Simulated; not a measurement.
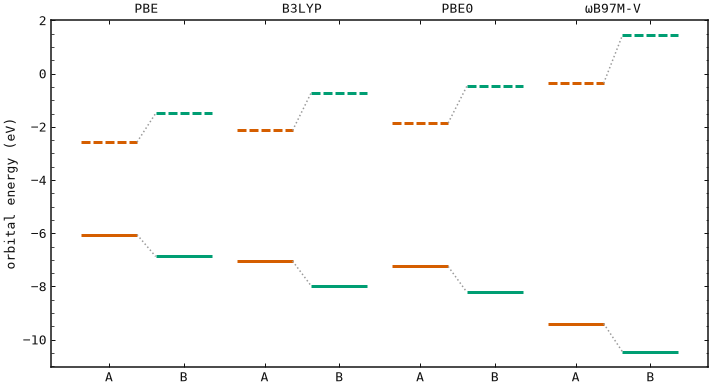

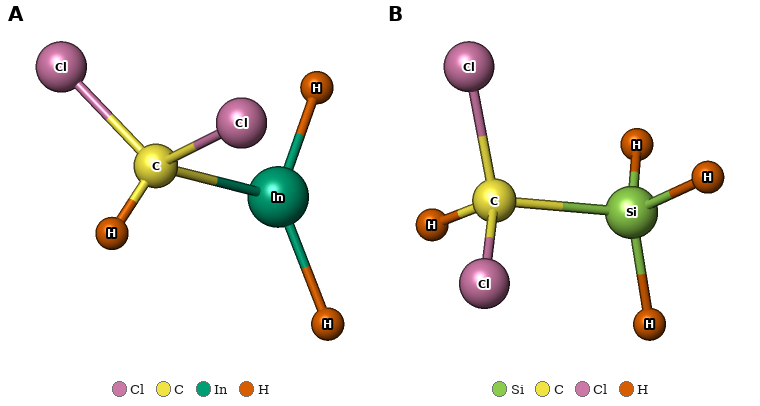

One change: A, CH₃Cl₂In (SMILES Cl[CH](Cl)[InH2]), becomes B, CH₄Cl₂Si (SMILES [SiH3]C(Cl)Cl). InH₂ on C is replaced by SiH₃. HOMO (solid) and LUMO (dashed) computed in def2-TZVPP at PBE0-D4/def2-TZVP geometries, both minima by their frequencies, gas phase. Empty levels above zero depend strongly on the basis.

Question: What does the change do to HOMO and LUMO?

Answer: PBE: the HOMO falls by 0.82 eV, the LUMO rises by 1.08 eV, and the separation goes from 3.48 to 5.38 eV. B3LYP: the HOMO falls by 0.94 eV, the LUMO rises by 1.42 eV, and the separation goes from 4.91 to 7.26 eV. PBE0: the HOMO falls by 0.96 eV, the LUMO rises by 1.38 eV, and the separation goes from 5.39 to 7.73 eV. ωB97M-V: the HOMO falls by 1.05 eV, the LUMO rises by 1.79 eV, and the separation goes from 9.03 to 11.88 eV.

Question: Do the functionals agree on the effect?

Answer: They agree on the direction for both levels; the HOMO shift lies between −1.05 and −0.82 eV and the LUMO shift between 1.08 and 1.79 eV, while the separations themselves differ by up to 6.5 eV between functionals.

Caveats: core potentials past krypton; spin-orbit coupling is left out, and with In it can shift these values.
